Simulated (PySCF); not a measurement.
## Geometry relaxation, with input and output: H₆F₆

The run: geometry relaxation of H₆F₆, SMILES F.F.F.F.F.F. Method and program: PBE0-D3(BJ)/def2-SVPD geometry optimisation, gas phase (PySCF 2.14.0).

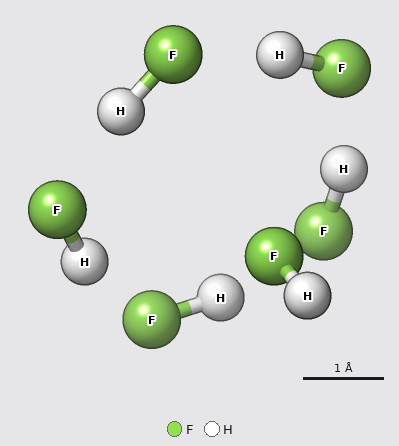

*The input geometry (ball-and-stick view, seen at a tilt).*

Bond lengths as drawn: F–H 0.92 to 1.00 Å.

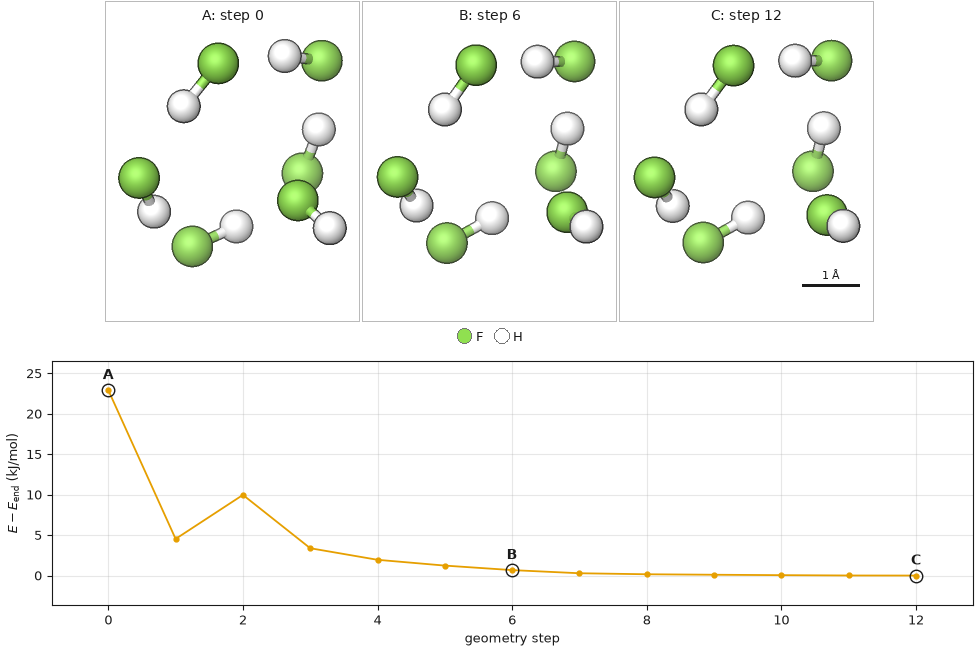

*Frames of the relaxation (ball-and-stick view, seen at a tilt) above the curves, on which the letters mark them (steps are counted from 0).*

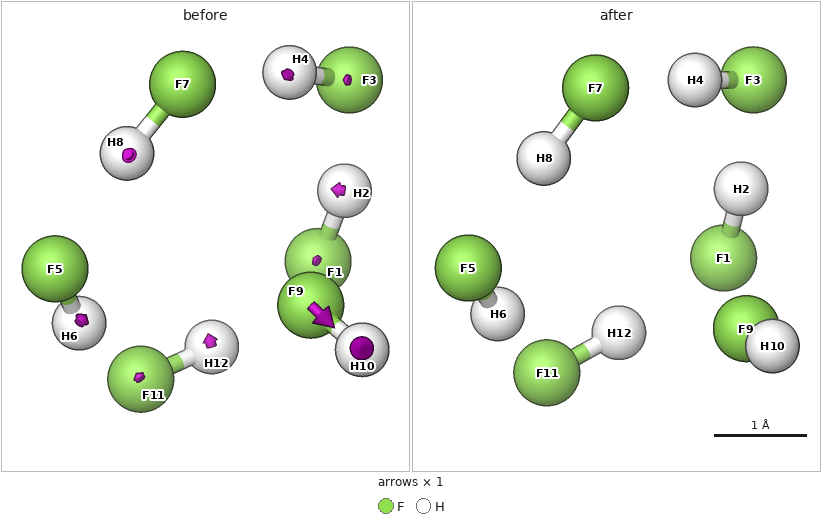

*Before (left) and after (right) the relaxation, at one scale (ball-and-stick view, seen at a tilt). The pink arrows give the displacements, at true length.*

The largest move after the best rigid fit is that of F9, 0.38 Å. Largest moves by element: F 0.38 Å, H 0.36 Å. Among the contacts that change: F3–H4 1.002 → 0.962 Å, F11–H12 0.945 → 0.965 Å, F5–H6 0.958 → 0.966 Å, F1–H2 0.956 → 0.963 Å. After 12 geometry steps the energy has fallen by 22.9 kJ/mol. The largest force component goes from 1.4 to 0.023 eV/Å. (Atoms are counted from 1 in the order of the input.)

The input and output of the run follow.

**The input**
```
{"job": {"xc": "PBE0", "basis": "def2-SVPD", "d3": "d3bj", "grid": 2, "kind": "geom", "shake": 0.01}, "charge": 0, "multiplicity": 1, "parts": [{"atoms": "0-1", "charge": 0, "multiplicity": 1}, {"atoms": "2-3", "charge": 0, "multiplicity": 1}, {"atoms": "4-5", "charge": 0, "multiplicity": 1}, {"atoms": "6-7", "charge": 0, "multiplicity": 1}, {"atoms": "8-9", "charge": 0, "multiplicity": 1}, {"atoms": "10-11", "charge": 0, "multiplicity": 1}]}
F     -0.036398    -1.331511    -1.565045
H     -0.448608    -1.776389    -0.826395
F     -0.681366    -2.576430     0.483118
H      0.063249    -2.714528     1.138974
F      3.266826    -1.682957     0.671676
H      3.062390    -1.233623    -0.149406
F      1.406606    -2.808782     1.881498
H      2.214835    -2.383966     1.554616
F      0.854722    -0.226103     0.888564
H      0.634267     0.565135     1.302289
F      2.362099    -0.747826    -1.441543
H      1.439706    -0.856751    -1.615513
```

The first line tells a small driver script what to run in PySCF; the rest is the geometry in Å.

Launch command:
```bash
OMP_NUM_THREADS=1 python <driver script> task.json out
```

**Log**
```
step   0  E = -601.74197533  max force = 0.026636
step   1  E = -601.74898006  max force = 0.011009
step   2  E = -601.74690770  max force = 0.009629
step   3  E = -601.74941812  max force = 0.003625
step   4  E = -601.74996335  max force = 0.003669
step   5  E = -601.75023577  max force = 0.001790
step   6  E = -601.75044848  max force = 0.002281
step   7  E = -601.75059641  max force = 0.001104
step   8  E = -601.75064409  max force = 0.001325
step   9  E = -601.75066696  max force = 0.001474
step  10  E = -601.75068616  max force = 0.000888
step  11  E = -601.75070212  max force = 0.000357
step  12  E = -601.75070516  max force = 0.000442
optimisation converged
```

**Trajectory as extended XYZ (Å, eV, eV/Å), 13 frames, from step=0 to step=12**
```
12
Properties=species:S:1:pos:R:3:forces:R:3 step=0 energy=-16374.23317
F    -0.0364   -1.3315   -1.5651   -0.3726   0.0297  -0.3092
H    -0.4486   -1.7764   -0.8264    0.4802   0.0036   0.1799
F    -0.6814   -2.5764    0.4831    1.0304  -0.4228   1.2502
H     0.0633   -2.7145    1.1390   -0.9680   0.4691  -1.3697
F     3.2668   -1.6830    0.6717    0.3890   0.0755  -0.0313
H     3.0624   -1.2336   -0.1494   -0.4342  -0.2566   0.2321
F     1.4066   -2.8088    1.8815    0.4564   0.0474   0.0638
H     2.2148   -2.3840    1.5546   -0.7904  -0.1146  -0.2069
F     0.8547   -0.2261    0.8886   -0.0211   0.1259   0.0696
H     0.6343    0.5651    1.3023   -0.0263   0.0730   0.0385
F     2.3621   -0.7478   -1.4415    0.6330   0.2590  -0.2857
H     1.4397   -0.8568   -1.6155   -0.3765  -0.2891   0.3686
12
Properties=species:S:1:pos:R:3:forces:R:3 step=1 energy=-16374.42378
F    -0.0701   -1.3533   -1.6022    0.1155  -0.0192   0.1808
H    -0.3405   -1.7718   -0.7864   -0.0554  -0.0405  -0.0808
F    -0.6562   -2.6058    0.5095   -0.5056   0.1113  -0.5097
H     0.0932   -2.6731    1.0714    0.5661  -0.0882   0.4750
F     3.2921   -1.6725    0.6609   -0.1718  -0.0043  -0.0654
H     2.9566   -1.2766   -0.1451    0.1020   0.0017  -0.0134
F     1.4247   -2.8069    1.8945   -0.0218   0.0309  -0.0879
H     2.1537   -2.3674    1.4605    0.0799   0.0100   0.0231
F     0.7877   -0.1243    0.8145   -0.0203   0.0652   0.0175
H     0.6942    0.5390    1.4459    0.0040   0.0208   0.0437
F     2.3733   -0.7526   -1.4838   -0.1203  -0.0871   0.1540
H     1.4294   -0.9087   -1.5168    0.0277  -0.0005  -0.1369
12
Properties=species:S:1:pos:R:3:forces:R:3 step=2 energy=-16374.36739
F    -0.0098   -1.3464   -1.5506   -0.2772   0.0904  -0.4856
H    -0.3760   -1.8032   -0.7968    0.2668  -0.0479   0.2766
F    -0.6302   -2.5812    0.4756   -0.3239  -0.1546   0.0380
H     0.0921   -2.6882    1.0910    0.2641   0.1214  -0.0983
F     3.2254   -1.6857    0.6557    0.4951  -0.0483   0.2441
H     2.9946   -1.2645   -0.1724   -0.4106  -0.0675  -0.0331
F     1.4181   -2.7916    1.8545   -0.1968  -0.2327   0.3079
H     2.1843   -2.3658    1.4738   -0.0447   0.1515  -0.2986
F     0.7792   -0.0990    0.8187   -0.0437   0.1366   0.0760
H     0.6960    0.5492    1.4668    0.0060   0.0038   0.0316
F     2.3485   -0.7859   -1.4120    0.4046   0.2514  -0.4362
H     1.4161   -0.9114   -1.5816   -0.1398  -0.2041   0.3776
12
Properties=species:S:1:pos:R:3:forces:R:3 step=3 energy=-16374.43570
F    -0.0403   -1.3496   -1.5774   -0.0449   0.0516  -0.1732
H    -0.3582   -1.7875   -0.7910    0.0911  -0.0640   0.1350
F    -0.6463   -2.5935    0.4908   -0.1590  -0.0325  -0.0652
H     0.0956   -2.6808    1.0832    0.1864   0.0352   0.0183
F     3.2595   -1.6792    0.6588    0.1501  -0.0416   0.1113
H     2.9751   -1.2704   -0.1590   -0.1683  -0.0159  -0.0585
F     1.4212   -2.7995    1.8750   -0.1234  -0.0961   0.0961
H     2.1690   -2.3664    1.4669    0.0311   0.0889  -0.1466
F     0.7835   -0.1119    0.8165   -0.0310   0.0976   0.0444
H     0.6951    0.5440    1.4562    0.0044   0.0147   0.0398
F     2.3622   -0.7688   -1.4484    0.1599   0.0720  -0.1206
H     1.4219   -0.9101   -1.5487   -0.0963  -0.1098   0.1192
12
Properties=species:S:1:pos:R:3:forces:R:3 step=4 energy=-16374.45054
F    -0.0426   -1.3489   -1.5759    0.0559   0.0260  -0.1293
H    -0.3335   -1.8014   -0.7863   -0.0341  -0.0609   0.1276
F    -0.6468   -2.5961    0.4850    0.1887  -0.0293   0.1154
H     0.1134   -2.6736    1.0706   -0.1267   0.0139  -0.1240
F     3.2664   -1.6804    0.6577   -0.0088  -0.0502   0.0668
H     2.9518   -1.2851   -0.1568   -0.0312   0.0461  -0.0919
F     1.4179   -2.8013    1.8685   -0.1017  -0.0244  -0.0004
H     2.1571   -2.3599    1.4491    0.0702   0.0413  -0.0596
F     0.7722   -0.0811    0.8238   -0.0174   0.0517   0.0176
H     0.6966    0.5576    1.4816    0.0026   0.0318   0.0551
F     2.3620   -0.7654   -1.4600    0.1224  -0.0327   0.0221
H     1.4237   -0.9381   -1.5347   -0.1198  -0.0132   0.0006
12
Properties=species:S:1:pos:R:3:forces:R:3 step=5 energy=-16374.45795
F    -0.0387   -1.3680   -1.5839    0.0920   0.0308   0.0107
H    -0.3164   -1.8047   -0.7767   -0.0708  -0.0663   0.0278
F    -0.6311   -2.6045    0.4818    0.0609   0.0370  -0.0206
H     0.1348   -2.6703    1.0608   -0.0741  -0.0244  -0.0386
F     3.2529   -1.6874    0.6531   -0.0088  -0.0330   0.0776
H     2.9390   -1.2881   -0.1625   -0.0018   0.0189  -0.0875
F     1.4018   -2.7937    1.8467    0.0194  -0.0128   0.0473
H     2.1503   -2.3575    1.4313    0.0402   0.0241  -0.0435
F     0.7578   -0.0391    0.8371   -0.0101   0.0289  -0.0104
H     0.6993    0.5763    1.5183    0.0010   0.0321   0.0574
F     2.3668   -0.7896   -1.4615    0.0156  -0.0107   0.0450
H     1.4219   -0.9470   -1.5216   -0.0635  -0.0246  -0.0651
12
Properties=species:S:1:pos:R:3:forces:R:3 step=6 energy=-16374.46374
F    -0.0079   -1.3879   -1.5751   -0.0278   0.0226  -0.0040
H    -0.3088   -1.8282   -0.7716    0.0134  -0.0110  -0.0402
F    -0.6099   -2.6010    0.4569   -0.0511  -0.0088  -0.0132
H     0.1533   -2.6741    1.0382    0.0104  -0.0332   0.0795
F     3.2350   -1.6933    0.6538   -0.0515   0.0053  -0.0317
H     2.9200   -1.3067   -0.1733    0.0578   0.0242  -0.0481
F     1.4058   -2.7867    1.8422   -0.0386   0.0270  -0.0861
H     2.1363   -2.3489    1.3863    0.0728  -0.0259   0.1173
F     0.7320    0.0410    0.8597   -0.0057   0.0087  -0.0162
H     0.7044    0.6068    1.5848    0.0052   0.0151   0.0413
F     2.3639   -0.8191   -1.4590    0.0292   0.0029   0.0544
H     1.4142   -0.9757   -1.5201   -0.0142  -0.0268  -0.0531
12
Properties=species:S:1:pos:R:3:forces:R:3 step=7 energy=-16374.46777
F    -0.0091   -1.3826   -1.5777    0.0068  -0.0568   0.0381
H    -0.2967   -1.8453   -0.7795   -0.0132   0.0502  -0.0544
F    -0.6113   -2.6035    0.4529   -0.0426  -0.0232  -0.0309
H     0.1501   -2.6828    1.0386    0.0105   0.0085   0.0191
F     3.2243   -1.6916    0.6486    0.0469  -0.0078  -0.0035
H     2.9226   -1.3128   -0.1895   -0.0020   0.0233   0.0110
F     1.3977   -2.7815    1.8255    0.0507  -0.0057   0.0224
H     2.1517   -2.3501    1.3987   -0.0472  -0.0100   0.0186
F     0.7194    0.0814    0.8694   -0.0039   0.0141   0.0050
H     0.7084    0.6178    1.6174    0.0034  -0.0007   0.0147
F     2.3636   -0.8204   -1.4514   -0.0090  -0.0354  -0.0271
H     1.4175   -1.0024   -1.5302   -0.0004   0.0435  -0.0129
12
Properties=species:S:1:pos:R:3:forces:R:3 step=8 energy=-16374.46906
F    -0.0059   -1.3877   -1.5839   -0.0519  -0.0331   0.0497
H    -0.3056   -1.8382   -0.7846    0.0214   0.0193  -0.0541
F    -0.6200   -2.6136    0.4531    0.0543   0.0129   0.0292
H     0.1403   -2.6814    1.0428   -0.0499  -0.0102  -0.0467
F     3.2382   -1.6923    0.6429   -0.0176   0.0123   0.0170
H     2.9270   -1.3035   -0.1870    0.0135  -0.0319   0.0257
F     1.4013   -2.7883    1.8328    0.0681   0.0552  -0.0152
H     2.1534   -2.3498    1.4120   -0.0553  -0.0401   0.0023
F     0.7187    0.0840    0.8695   -0.0028   0.0075   0.0046
H     0.7100    0.6156    1.6210    0.0032  -0.0009   0.0123
F     2.3652   -0.8287   -1.4571   -0.0237   0.0212  -0.0407
H     1.4158   -0.9898   -1.5385    0.0406  -0.0123   0.0159
12
Properties=species:S:1:pos:R:3:forces:R:3 step=9 energy=-16374.46969
F    -0.0122   -1.3926   -1.5871   -0.0046   0.0040   0.0232
H    -0.3096   -1.8387   -0.7860    0.0154   0.0040  -0.0380
F    -0.6188   -2.6125    0.4498    0.0306  -0.0146   0.0544
H     0.1372   -2.6857    1.0427   -0.0204   0.0087  -0.0364
F     3.2352   -1.6918    0.6498    0.0031   0.0473  -0.0758
H     2.9334   -1.3061   -0.1847    0.0089  -0.0317   0.0423
F     1.4044   -2.7822    1.8374   -0.0082   0.0024  -0.0027
H     2.1552   -2.3527    1.4081   -0.0324  -0.0056   0.0079
F     0.7167    0.0900    0.8720   -0.0015   0.0075   0.0023
H     0.7118    0.6152    1.6281    0.0032  -0.0032   0.0097
F     2.3674   -0.8277   -1.4687   -0.0475  -0.0111   0.0268
H     1.4175   -0.9890   -1.5384    0.0535  -0.0076  -0.0137
12
Properties=species:S:1:pos:R:3:forces:R:3 step=10 energy=-16374.47021
F    -0.0128   -1.3920   -1.5881    0.0021  -0.0101   0.0079
H    -0.3091   -1.8447   -0.7909    0.0054   0.0118  -0.0136
F    -0.6175   -2.6143    0.4530   -0.0181  -0.0071  -0.0258
H     0.1424   -2.6877    1.0385    0.0049   0.0059   0.0249
F     3.2376   -1.6854    0.6490   -0.0230  -0.0071  -0.0336
H     2.9323   -1.3118   -0.1891    0.0156   0.0046   0.0319
F     1.4004   -2.7777    1.8394    0.0172  -0.0012  -0.0241
H     2.1493   -2.3539    1.4022    0.0039   0.0151   0.0319
F     0.7124    0.1041    0.8768   -0.0009   0.0043   0.0035
H     0.7146    0.6166    1.6416    0.0033  -0.0053   0.0058
F     2.3683   -0.8303   -1.4653   -0.0457  -0.0173  -0.0154
H     1.4203   -0.9966   -1.5443    0.0354   0.0064   0.0066
12
Properties=species:S:1:pos:R:3:forces:R:3 step=11 energy=-16374.47064
F    -0.0104   -1.3924   -1.5894   -0.0121  -0.0134   0.0050
H    -0.3075   -1.8467   -0.7937    0.0007   0.0066  -0.0047
F    -0.6176   -2.6178    0.4503   -0.0110   0.0030  -0.0184
H     0.1406   -2.6860    1.0388    0.0057  -0.0040   0.0092
F     3.2362   -1.6886    0.6463   -0.0027   0.0114  -0.0116
H     2.9319   -1.3099   -0.1893    0.0054  -0.0034   0.0089
F     1.4017   -2.7793    1.8358    0.0001   0.0087   0.0049
H     2.1503   -2.3472    1.4066    0.0031  -0.0038   0.0025
F     0.7095    0.1137    0.8800    0.0018  -0.0021   0.0038
H     0.7168    0.6166    1.6511    0.0019  -0.0035   0.0045
F     2.3670   -0.8339   -1.4685   -0.0038  -0.0080  -0.0021
H     1.4198   -1.0020   -1.5451    0.0110   0.0083  -0.0021
12
Properties=species:S:1:pos:R:3:forces:R:3 step=12 energy=-16374.47073
F    -0.0139   -1.3957   -1.5920    0.0158   0.0126  -0.0124
H    -0.3085   -1.8468   -0.7943   -0.0060  -0.0053   0.0005
F    -0.6184   -2.6189    0.4463    0.0090  -0.0075   0.0227
H     0.1368   -2.6869    1.0390   -0.0033   0.0028  -0.0129
F     3.2381   -1.6860    0.6449    0.0001  -0.0002   0.0144
H     2.9327   -1.3089   -0.1904    0.0013  -0.0025  -0.0012
F     1.4020   -2.7765    1.8381   -0.0044   0.0074   0.0025
H     2.1519   -2.3466    1.4097   -0.0023   0.0009  -0.0053
F     0.7090    0.1169    0.8828    0.0019  -0.0039   0.0024
H     0.7188    0.6146    1.6572    0.0019  -0.0035   0.0036
F     2.3686   -0.8378   -1.4706   -0.0160   0.0025  -0.0123
H     1.4211   -1.0011   -1.5479    0.0019  -0.0034  -0.0021
```

**Summary**

- outcome: converged
- total energy: −601.750705 hartree
- dipole moment: 2.21 D
- point group: C1
- hardware: 1 CPU thread, shared host
- wall time: 3 min
- peak memory: 0.85 GiB

Hardware used: one thread of Arm Neoverse V1. The machine was shared with other jobs.
